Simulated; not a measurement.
# doublet C6H7N+ at 6 levels

Aim: a comparison of 6 runs (U-r2SCAN/6-31G*, U-revPBE/6-31G*, U-wB97X/6-31G*, UCAM-B3LYP/6-31G*, UMP2/6-31G*, UCCSD(T)/6-31G*) of doublet C6H7N+. 

The results are computed with an electronic-structure code.

38 further runs of the same task are left out: 38 set aside as unsound or not needed. Runs told in other sessions of the task aren't counted.

## Step 1: The structure to begin with

The species is C6H7N+ (14 atoms), meant as a doublet with charge +1. SMILES of the parent species: `N#CC1=CCCC1`. The shape is that of a PBE0-D4/def2-TZVP optimisation. This is one conformer, not always the lowest. That shape belongs to the parent species and isn't relaxed for this state.

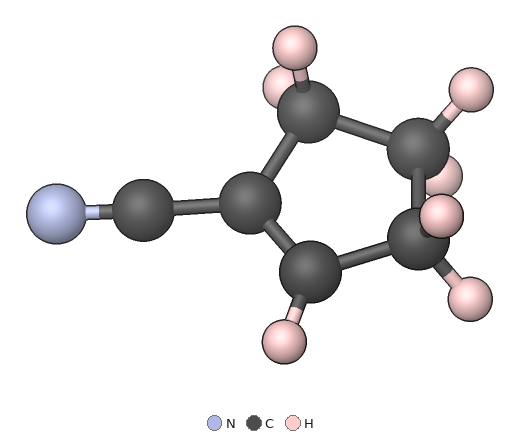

The structure, seen from a chosen angle (nitrogen light blue, carbon dark grey, hydrogen pink).

## Step 2: A single-point energy at U-r2SCAN/6-31G(d) (spherical functions) (run 1)

Contents of in.yaml:

```yaml
crystal:
  periodic: [false, false, false]
  atoms:
    - {symbol: "N", position_ang: [-2.784540, -1.158910, 1.980690]}
    - {symbol: C, position_ang: [-1.876520, -0.851440, 1.340520]}
    - {symbol: C, position_ang: [-0.769580, -0.430920, 0.559820]}
    - {symbol: C, position_ang: [0.062540, -1.243800, -0.095510]}
    - {symbol: C, position_ang: [1.155860, -0.480100, -0.769560]}
    - {symbol: C, position_ang: [0.660610, 0.974080, -0.709850]}
    - {symbol: C, position_ang: [-0.364610, 1.016320, 0.432900]}
    - {symbol: H, position_ang: [-0.016590, -2.323870, -0.104290]}
    - {symbol: H, position_ang: [1.343980, -0.824430, -1.789770]}
    - {symbol: H, position_ang: [2.095820, -0.620230, -0.219900]}
    - {symbol: H, position_ang: [0.160840, 1.220660, -1.649340]}
    - {symbol: H, position_ang: [1.470280, 1.691410, -0.573410]}
    - {symbol: H, position_ang: [-1.212850, 1.670460, 0.221800]}
    - {symbol: H, position_ang: [0.074790, 1.360770, 1.375890]}
basis:
  gaussian:
    orbitals: 6-31G_st_-spherical.json
total_charge: 1
magnetization:
  spin_polarized: true
  initial_magnetization: 1
hamiltonian:
  xc: {name: r2SCAN}
accuracy: high
output:
  orbitals: {seedname: orbitals}
```

The basis set 6-31G* is read from a file made from the Basis Set Exchange's data (not shown).

Started as:

```console
$ dft run in.yaml --threads 1 --pin off --max-ram 3480MiB --events-out events.jsonl --progress --plain --runs-dir runs
```

What it wrote:

```text
Warning: RAYON_NUM_THREADS=1 ignored (pool sized by the plan → 1); use --threads N
Functional definition: r2SCAN
  name "r2SCAN"
  parameter k0 = 0.174
  parameter k1 = 0.065
  parameter a1 = 4.9479
  exchange = r2scan_x(k0 = k0, k1 = k1, a1 = a1)
  correlation = r2scan_c
2797 factors; integrals over basis functions are off by at most 4.3e-9 eV
mean field evaluation 1: about -7799.9616 eV, gradient 4.7e1 eV
mean field evaluation 2: about -7791.9682 eV, gradient 6.2e1 eV
mean field evaluation 4: about -7810.7953 eV, gradient 7.5e0 eV
mean field evaluation 8: about -7811.0802 eV, gradient 4.1e-1 eV
mean field evaluation 16: about -7811.0815 eV, gradient 2.2e-3 eV
mean field evaluation 32: about -7811.0815 eV, gradient 2.3e-7 eV
mean field -7811.08152395 eV, -287.0519514640 hartree, gradient 9.6e-8 eV, S^2 0.758332; 2 other end points of the search recorded, 0 dependent functions left out
reference -7811.08152516 eV, -287.0519515082 hartree; 25, 24 occupied and 87, 88 virtual orbitals, 2797 factors
Total energy: -7811.08152516 eV, -287.0519515082 hartree
```

Run time: 56 s. Hardware: 1 thread of Arm Neoverse V2, shared host; peak memory 0.66 GiB.

## Step 3: The energy at U-revPBE/6-31G(d) (spherical functions) (run 2)

Contents of input.yaml:

```yaml
crystal:
  periodic: [false, false, false]
  atoms:
    - symbol: N
      position_ang: [-2.784540, -1.158910, 1.980690]
    - symbol: C
      position_ang: [-1.876520, -0.851440, 1.340520]
    - symbol: C
      position_ang: [-0.769580, -0.430920, 0.559820]
    - symbol: C
      position_ang: [0.062540, -1.243800, -0.095510]
    - symbol: C
      position_ang: [1.155860, -0.480100, -0.769560]
    - symbol: C
      position_ang: [0.660610, 0.974080, -0.709850]
    - symbol: C
      position_ang: [-0.364610, 1.016320, 0.432900]
    - symbol: H
      position_ang: [-0.016590, -2.323870, -0.104290]
    - symbol: H
      position_ang: [1.343980, -0.824430, -1.789770]
    - symbol: H
      position_ang: [2.095820, -0.620230, -0.219900]
    - symbol: H
      position_ang: [0.160840, 1.220660, -1.649340]
    - symbol: H
      position_ang: [1.470280, 1.691410, -0.573410]
    - symbol: H
      position_ang: [-1.212850, 1.670460, 0.221800]
    - symbol: H
      position_ang: [0.074790, 1.360770, 1.375890]
basis:
  gaussian: {orbitals: 6-31G_st_-spherical.json}
total_charge: 1
magnetization: {spin_polarized: true, initial_magnetization: 1}
hamiltonian: {xc: {name: revPBE}}
accuracy: high
output: {orbitals: {seedname: orbitals}}
```

The basis set 6-31G* is read from a file made from the Basis Set Exchange's data (not shown).

Started as:

```console
$ dft run input.yaml --threads 1 --pin off --max-ram 3480MiB --events-out events.jsonl --progress --plain --runs-dir runs
```

What it wrote:

```text
Warning: RAYON_NUM_THREADS=1 ignored (pool sized by the plan → 1); use --threads N
Functional definition: revPBE
  name "revPBE"
  parameter kappa = 1.245
  parameter beta = 0.06672455060314922
  exchange = pbe_x(kappa = kappa, mu = beta*pi^2/3)
  correlation = pbe_c(beta = beta)
2797 factors; integrals over basis functions are off by at most 4.3e-9 eV
mean field evaluation 1: about -7800.7580 eV, gradient 5.1e1 eV
mean field evaluation 2: about -7778.8552 eV, gradient 8.0e1 eV
mean field evaluation 4: about -7813.0496 eV, gradient 1.3e1 eV
mean field evaluation 8: about -7813.8910 eV, gradient 2.5e-1 eV
mean field evaluation 16: about -7813.8760 eV, gradient 1.6e-3 eV
mean field evaluation 32: about -7811.2001 eV, gradient 1.1e1 eV
mean field -7813.87596762 eV, -287.1546453747 hartree, gradient 8.4e-8 eV, S^2 0.753012; 3 other end points of the search recorded, 0 dependent functions left out
reference -7813.87597097 eV, -287.1546454976 hartree; 25, 24 occupied and 87, 88 virtual orbitals, 2797 factors
Total energy: -7813.87597097 eV, -287.1546454976 hartree
```

It took 26 s on 1 thread of Arm Neoverse V2, shared host; peak memory 0.47 GiB.

## Step 4: The energy at U-wB97X/6-31G(d) (spherical functions) (run 3)

Contents of run.yaml:

```yaml
crystal:
  periodic: [false, false, false]
  atoms:
    - {symbol: "N", position_ang: [-2.784540, -1.158910, 1.980690]}
    - {symbol: C, position_ang: [-1.876520, -0.851440, 1.340520]}
    - {symbol: C, position_ang: [-0.769580, -0.430920, 0.559820]}
    - {symbol: C, position_ang: [0.062540, -1.243800, -0.095510]}
    - {symbol: C, position_ang: [1.155860, -0.480100, -0.769560]}
    - {symbol: C, position_ang: [0.660610, 0.974080, -0.709850]}
    - {symbol: C, position_ang: [-0.364610, 1.016320, 0.432900]}
    - {symbol: H, position_ang: [-0.016590, -2.323870, -0.104290]}
    - {symbol: H, position_ang: [1.343980, -0.824430, -1.789770]}
    - {symbol: H, position_ang: [2.095820, -0.620230, -0.219900]}
    - {symbol: H, position_ang: [0.160840, 1.220660, -1.649340]}
    - {symbol: H, position_ang: [1.470280, 1.691410, -0.573410]}
    - {symbol: H, position_ang: [-1.212850, 1.670460, 0.221800]}
    - {symbol: H, position_ang: [0.074790, 1.360770, 1.375890]}
basis:
  gaussian:
    orbitals: 6-31G_st_-spherical.json
total_charge: 1
magnetization:
  spin_polarized: true
  initial_magnetization: 1
hamiltonian:
  xc: {name: wB97X}
accuracy: high
output:
  orbitals: {seedname: orbitals}
```

The basis set 6-31G* is read from a file made from the Basis Set Exchange's data (not shown).

Started as:

```console
$ dft run run.yaml --threads 1 --pin off --max-ram 3480MiB --events-out events.jsonl --progress --plain --runs-dir runs
```

What it wrote, cut to the lines that bear on the results:

```text
Warning: RAYON_NUM_THREADS=1 ignored (pool sized by the plan → 1); use --threads N
Functional definition: wB97X
  name "wB97X"
[...]
      + exact_x_lr(omega)
[...]
      + integral(e_c_pw_opposite_spin*poly(b97_u_opposite, 1, cos1, cos2, cos3, cos4))
2797 factors; integrals over basis functions are off by at most 4.3e-9 eV
431 factors; integrals over basis functions are off by at most 1.8e-9 eV
[...]
mean field -7813.61100459 eV, -287.1449081629 hartree, gradient 9.1e-8 eV, S^2 0.766150; 0 other end points of the search recorded, 0 dependent functions left out
reference -7813.61100224 eV, -287.1449080765 hartree; 25, 24 occupied and 87, 88 virtual orbitals, 2797 factors
Total energy: -7813.61100224 eV, -287.1449080765 hartree
```

Run time: 2.1 min. Hardware: 1 thread of Arm Neoverse V2, shared host; peak memory 1.2 GiB.

Runs 4 to 5 aren't shown in full; the table further down has their settings and results.

## Step 5: The energy at UCCSD(T)/6-31G(d) (spherical functions) (run 6)

Contents of molecule.yaml:

```yaml
crystal:
  periodic: [false, false, false]
  atoms:
    - {symbol: N, position_ang: [-2.784540, -1.158910, 1.980690]}
    - {symbol: C, position_ang: [-1.876520, -0.851440, 1.340520]}
    - {symbol: C, position_ang: [-0.769580, -0.430920, 0.559820]}
    - {symbol: C, position_ang: [0.062540, -1.243800, -0.095510]}
    - {symbol: C, position_ang: [1.155860, -0.480100, -0.769560]}
    - {symbol: C, position_ang: [0.660610, 0.974080, -0.709850]}
    - {symbol: C, position_ang: [-0.364610, 1.016320, 0.432900]}
    - {symbol: H, position_ang: [-0.016590, -2.323870, -0.104290]}
    - {symbol: H, position_ang: [1.343980, -0.824430, -1.789770]}
    - {symbol: H, position_ang: [2.095820, -0.620230, -0.219900]}
    - {symbol: H, position_ang: [0.160840, 1.220660, -1.649340]}
    - {symbol: H, position_ang: [1.470280, 1.691410, -0.573410]}
    - {symbol: H, position_ang: [-1.212850, 1.670460, 0.221800]}
    - {symbol: H, position_ang: [0.074790, 1.360770, 1.375890]}
basis:
  gaussian:
    orbitals: 6-31G_st_-spherical.json
total_charge: 1
magnetization:
  spin_polarized: true
  initial_magnetization: 1
correlation:
  method: ccsd_t
  frozen_orbitals: {C: 1, H: 0, "N": 1}
accuracy: high
scf:
  omitted_lower_state_checks: [cluster_reference, increment]
```

The basis set 6-31G* is read from a file made from the Basis Set Exchange's data (not shown).

Started as:

```console
$ dft run molecule.yaml --threads 1 --pin off --max-ram 3480MiB --events-out events.jsonl --progress --plain --runs-dir runs
```

What it wrote, cut to the lines that bear on the results:

```text
Warning: RAYON_NUM_THREADS=1 ignored (pool sized by the plan → 1); use --threads N
Functional definition: HF
  name "HF"
[...]
2797 factors; integrals over basis functions are off by at most 4.3e-9 eV
[...]
mean field -7766.25170225 eV, -285.4044859034 hartree, gradient 2.3e-8 eV, S^2 0.919036; 0 other end points of the search recorded, 0 dependent functions left out
7 core orbitals not correlated: weight in the atoms' cores, before any rotation towards them, 1.000 or more for the frozen orbitals, at most 0.000 for the correlated occupied ones
reference -7766.25170225 eV, -285.4044859034 hartree; 18, 17 occupied and 87, 88 virtual orbitals, 2797 factors
second order -23.13282191 eV of doubles, -0.00000000 eV of singles
cycle   1  -23.91079689 eV  change   -7.8e-1 eV  update   1.4e-1
[...]
cycle  33  -25.04664523 eV  change    1.2e-9 eV  update   1.0e-9
perturbative correction -0.97821234 eV, -0.0359486405 hartree
Total energy: -7792.27655982 eV, -286.3608817787 hartree
Checks for a lower state left out: cluster_reference, increment
```

Wall time 9.5 min (1 thread of Arm Neoverse V2, shared host); peak memory 2.6 GiB.

## Step 6: All runs side by side

```csv
run,level,frozen core orbitals,energy (Eh),HOMO energy (eV),LUMO energy (eV),⟨S²⟩,wall time
1,U-r2SCAN/6-31G* (spherical functions),–,-287.051952,-13.09,-11.94,0.758,56 s
2,U-revPBE/6-31G* (spherical functions),–,-287.154645,-12.66,-11.95,0.753,26 s
3,U-wB97X/6-31G* (spherical functions),–,-287.144908,-16.35,-9.35,0.766,2.1 min
4,UCAM-B3LYP/6-31G* (spherical functions),–,-287.056099,-15.33,-10.29,0.764,38 s
5,UMP2/6-31G* (spherical functions),7,-286.254601,–,–,0.919,14 s
6,UCCSD(T)/6-31G* (spherical functions),7,-286.360882,–,–,0.919,9.5 min
```

## Step 7: Results

```
                                          quantity          value
                               run 6: total energy  -286.36088 Eh
run 6: correlation energy (7 core orbitals frozen)     -956.4 mEh
                             run 6: (T) correction     -35.95 mEh
          run 6: ⟨S²⟩ of the reference determinant          0.919
                              run 6: T1 diagnostic          0.031
```

What this shows: Totals of different functionals can't be ranked against each other. Spin contamination of the reference: run 5 ⟨S²⟩ = 0.92, run 6 ⟨S²⟩ = 0.92. All runs together took 14 min, the longest 9.5 min.
